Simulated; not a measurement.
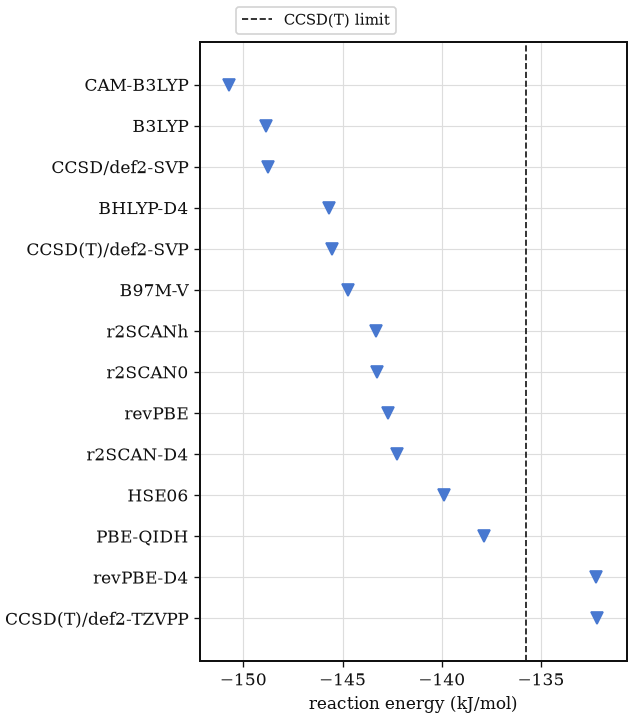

Electronic reaction energy of C₂H₇MgN (C[N](C)[MgH]) + HF (F) → MgHF ([F][MgH]) + C₂H₇N (CNC) (SMILES in brackets) at several levels (functionals in def2-TZVPP unless a basis is named), isolated molecules at PBE0-D4 triple-zeta geometries, minima by their frequencies, no zero-point or thermal terms. The line is frozen-core CCSD(T) at the basis limit (MP2 extrapolated from triple and quadruple zeta, plus CCSD(T) less MP2 in a smaller set). PBE-QIDH holds a correlation term that converges slowly with the basis, so part of the distance to the limit is basis error. No dispersion term is added to CAM-B3LYP, B3LYP, r2SCANh, r2SCAN0, revPBE, HSE06 and PBE-QIDH. The distance of CCSD/def2-SVP, CCSD(T)/def2-SVP and CCSD(T)/def2-TZVPP to the limit includes basis error.

What range do the values span, the line included?

From −150.7 kJ/mol (CAM-B3LYP) to −132.2 kJ/mol (CCSD(T)/def2-TZVPP).

Give the values.

```
             level  kJ/mol  less CCSD(T) limit
         CAM-B3LYP  −150.7               −14.9
             B3LYP  −148.9               −13.1
     CCSD/def2-SVP  −148.7               −13.0
          BHLYP-D4  −145.7                −9.9
  CCSD(T)/def2-SVP  −145.5                −9.8
            B97M-V  −144.7                −9.0
           r2SCANh  −143.3                −7.5
           r2SCAN0  −143.3                −7.5
            revPBE  −142.7                −6.9
         r2SCAN-D4  −142.2                −6.5
             HSE06  −139.9                −4.1
          PBE-QIDH  −137.8                −2.1
         revPBE-D4  −132.2                 3.5
CCSD(T)/def2-TZVPP  −132.2                 3.6
     CCSD(T) limit  −135.8                 0.0
```

Note: outer-core shells are correlated without core-valence functions, which makes the correlated values less sure.
